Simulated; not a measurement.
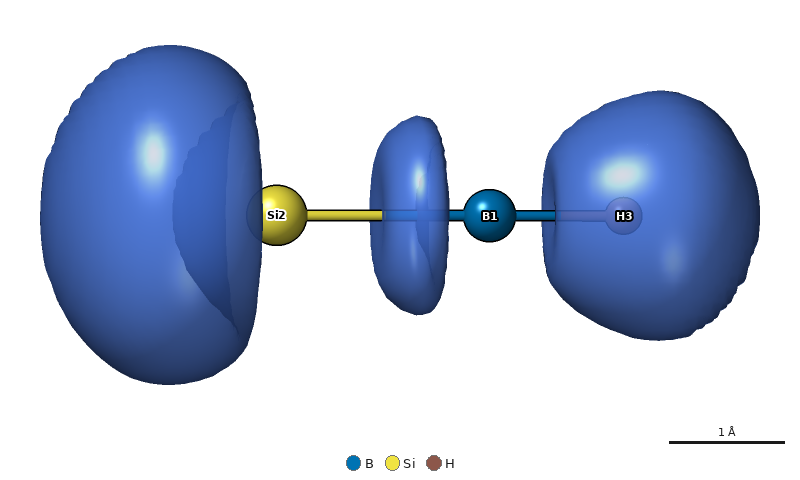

Figure 1: BHSi (SMILES B=[Si]) (triplet). Isosurface of the electron localisation function at 0.85 (blue), seen from one side. Only the valence region is drawn (cores and ρ < 0.01 e/Å³ removed).

Geometry: B3LYP/6-31G*.

All numbers below come from isolated molecule in a Gaussian basis; Kohn-Sham density functional theory, functional PBE0.

**What do the ELF domains correspond to?**

The ELF exceeds this value in one region between bonded B–Si atoms (shared pairs), one region around a hydrogen nucleus and one lobe on Si, pointing away from the bonds (non-bonding electrons).

Values along some short contacts:
Si–B (1.88 Å): the ELF peaks at about 0.95 between the atoms (a covalent bond). B–H (1.19 Å): the ELF climbs to about 1 towards the hydrogen, as it does in any bond to H; an ordinary covalent bond to hydrogen.

Time and hardware: the run behind this (3 atoms in its input) took 4.2 s of wall time on one thread of Intel Xeon at 2.5 GHz (Skylake/Cascade Lake). The host was shared with other jobs. The program was a development build.
